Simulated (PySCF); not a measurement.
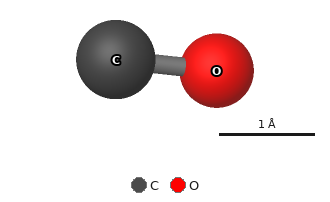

**Figure 1.** The starting structure (ball-and-stick view, seen at a tilt).

Run report: CO (charge +1), geometry relaxation

CO, charge +1, multiplicity 2, computed with BP86/def2-SVP, UKS (PySCF 2.14.0).

The atoms were displaced at random from an optimised geometry. The geometry is that of the parent species in another charge or spin state.

### Input (calc.py)
```python
import numpy
from pyscf import gto, dft, symm
from pyscf.hessian import thermo
from pyscf.geomopt.geometric_solver import kernel as optimise

mol = gto.M(
    atom='mol.xyz',
    basis='def2-svp',
    max_memory=1860,
    charge=1,
    spin=1,
    verbose=3,
)

myscf = dft.UKS(mol, xc='bp86')
myscf.conv_tol = 1e-10
myscf.grids.level = 4
myscf = myscf.newton()
converged, mol_eq = optimise(myscf, maxsteps=80)
print('converged:', converged)
print(mol_eq.tostring())

myscf.reset(mol_eq)
mol = mol_eq
myscf.kernel()
e_tot = myscf.e_tot
print('Final energy', e_tot)
hess = myscf.Hessian().kernel()
modes = thermo.harmonic_analysis(mol, hess)
print('frequencies (1/cm)', numpy.round(modes['freq_wavenumber'], 1))
symm.geom.TOLERANCE = 1e-3  # for the symmetry number
th = thermo.thermo(myscf, modes['freq_au'], 298.15, 101325)
thermo.dump_thermo(mol, th)
```

### File mol.xyz
```
2
CO
C      0.479870    -0.147288     0.279204
O     -0.486951     0.144267    -0.220292
```

Hardware: 1 thread of Arm Neoverse V1, 24 GiB of memory available, shared host.

Launched with:
```bash
OMP_NUM_THREADS=1 python calc.py
```

### What the program printed
```
#|     Arguments passed to driver run_optimizer():      |#
customengine              <pyscf.geomopt.geometric_solver.PySCFEngine object>
maxiter                   80
----------------------------------------------------------
Custom engine selected.
Bonds will be generated from interatomic distances less than 1.20 times sum of covalent radii
6 internal coordinates being used (instead of 6 Cartesians)
Internal coordinate system (atoms numbered from 1):
Distance 1-2
Translation-X 1-2
Translation-Y 1-2
Translation-Z 1-2
Rotation-A 1-2
Rotation-B 1-2
Rotation-C 1-2
<class 'geometric.internal.Distance'> : 1
<class 'geometric.internal.TranslationX'> : 1
<class 'geometric.internal.TranslationY'> : 1
<class 'geometric.internal.TranslationZ'> : 1
<class 'geometric.internal.RotationA'> : 1
<class 'geometric.internal.RotationB'> : 1
<class 'geometric.internal.RotationC'> : 1
> ===== Optimization Info: ====
> Job type: Energy minimization
> Maximum number of optimization cycles: 80
> Initial / maximum trust radius (Angstrom): 0.100 / 0.300
> Convergence Criteria:
> Will converge when all 5 criteria are reached:
>  |Delta-E| < 1.00e-06
>  RMS-Grad  < 3.00e-04
>  Max-Grad  < 4.50e-04
>  RMS-Disp  < 1.20e-03
>  Max-Disp  < 1.80e-03
> === End Optimization Info ===

Geometry optimization cycle 1
Cartesian coordinates (Angstrom)
 Atom        New coordinates             dX        dY        dZ
   C   0.479870  -0.147288   0.279204    0.000000  0.000000  0.000000
   O  -0.486951   0.144267  -0.220292    0.000000  0.000000  0.000000

WARN: Mole.unit (angstrom) is changed to Bohr

WARN: HOMO -0.340802465186617 >= LUMO -0.340802465186616

converged SCF energy = -112.712319075794  <S^2> = 0.76337224  2S+1 = 2.0133278
--------------- SecondOrderUKS_Scanner gradients ---------------
         x                y                z
0 C    -0.0009843516     0.0002966870    -0.0005094877
1 O     0.0009858427    -0.0002965164     0.0005104663
----------------------------------------------
cycle 1: E = -112.712319076  dE = -112.712  norm(grad) = 0.00162386
Step    0 : Gradient = 1.148e-03/1.149e-03 (rms/max) Energy = -112.7123190758
Hessian Eigenvalues: 5.00000e-02 5.00000e-02 5.00000e-02 ... 5.00000e-02 5.00000e-02 1.52396e+00

Geometry optimization cycle 2
Cartesian coordinates (Angstrom)
 Atom        New coordinates             dX        dY        dZ
   C   0.480018  -0.147328   0.279303    0.000148 -0.000040  0.000099
   O  -0.487131   0.144304  -0.220411   -0.000180  0.000037 -0.000119
converged SCF energy = -112.712319639222  <S^2> = 0.76339065  2S+1 = 2.0133461
--------------- SecondOrderUKS_Scanner gradients ---------------
         x                y                z
0 C    -0.0001515837     0.0000455222    -0.0000796155
1 O     0.0001531005    -0.0000453686     0.0000804967
----------------------------------------------
cycle 2: E = -112.712319639  dE = -5.63428e-07  norm(grad) = 0.000251727
Step    1 : Displace = 1.994e-04/1.994e-04 (rms/max) Trust = 1.000e-01 (=) Grad = 1.780e-04/1.788e-04 (rms/max) E (change) = -112.7123196392 (-5.634e-07) Quality = 1.302
Hessian Eigenvalues: 5.00000e-02 5.00000e-02 5.00000e-02 ... 5.00000e-02 5.00000e-02 1.52396e+00
Converged! =D

converged: True
C           0.48001848       -0.14732850        0.27930275
O          -0.48713105        0.14430389       -0.22041147

WARN: HOMO -0.340773757887574 >= LUMO -0.340773757887573

converged SCF energy = -112.712319639218  <S^2> = 0.76338889  2S+1 = 2.0133444
Final energy -112.71231963921821
frequencies (1/cm) [2224.6]
temperature 298.1500 [K]
pressure 101325.00 [Pa]
Rotational constants [GHz] inf 57.99707 57.99707
Symmetry number 1
Zero-point energy (ZPE) 0.00507 [Eh]   13306.111 [J/mol]
                           tot       elec      trans        rot        vib
Entropy [J/mol/K]       203.249      5.763    150.308     47.176      0.002
Cv [J/mol/K]             20.807      0.000     12.472      8.314      0.021
Cp [J/mol/K]             29.121      0.000     20.786      8.314      0.021
Internal energy [J/mol]                      3718.434   2478.956  13306.690
Internal energy [Eh]   -112.70489  -112.71232
Enthalpy [J/mol]                             6197.391   2478.956  13306.690
Enthalpy [Eh]          -112.70395
Gibbs free energy [J/mol]                  -38617.088 -11586.433  13306.057
Gibbs free energy [Eh] -112.72703
```

### Trajectory as extended XYZ (Å, eV, eV/Å), 2 frames, from step=0 to step=1
```
2
Properties=species:S:1:pos:R:3:forces:R:3 step=0 energy=-3067.05845
C     0.4799   -0.1473    0.2792    0.0506  -0.0153   0.0262
O    -0.4870    0.1443   -0.2203   -0.0507   0.0152  -0.0262
2
Properties=species:S:1:pos:R:3:forces:R:3 step=1 energy=-3067.05846
C     0.4800   -0.1473    0.2793    0.0078  -0.0023   0.0041
O    -0.4871    0.1443   -0.2204   -0.0079   0.0023  -0.0041
```

### Key numbers

| quantity | value |
| --- | --- |
| outcome | converged |
| total energy | −112.712320 hartree |
| basis functions | 28 |
| ⟨S²⟩ | 0.763 |
| zero-point energy | 0.005068 hartree |
| wavenumbers, lowest and highest | 2225 cm⁻¹ |
| wall time | 17 s |
| peak memory | 0.53 GiB |

The record of the run, not the program, notes: dipole of an ion depends on the origin.
